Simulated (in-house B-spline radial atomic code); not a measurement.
Method: scalar-relativistic (spin-free one-electron X2C) revTPSS, spin-polarised, spherical fractional occupations, Fermi nucleus, basis-set limit; computed with an in-house B-spline radial code. The occupation of the 6d shell is varied from Ds³⁺ ([Rn] 5f14 6d5 7s2 (high spin)) to Ds²⁺ ([Rn] 5f14 6d6 7s2 (high spin)), with spherical fractional occupations. Wanted, and plotted below: the total energy less the straight line between the end points.

The curve is convex (below the straight line), with the largest deviation among the points computed, −1.39 eV, at 0.5. The end points differ by 31.0 eV, the energy to take the electron out. Convexity is the mark of the delocalisation error, which puts fractional charges too low; for p, d and f shells the spherical spreading of the fraction adds to it. The shell lies under occupied ones, so the straight line is a guide here rather than an exact condition.

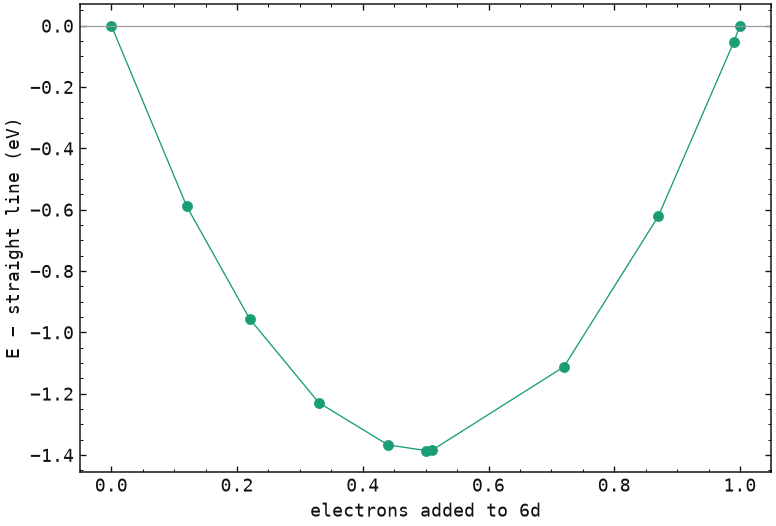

Run times: 11 timed runs behind this took 0.48 to 0.62 s of wall time each (median 0.49 s), on one thread (processor not recorded).
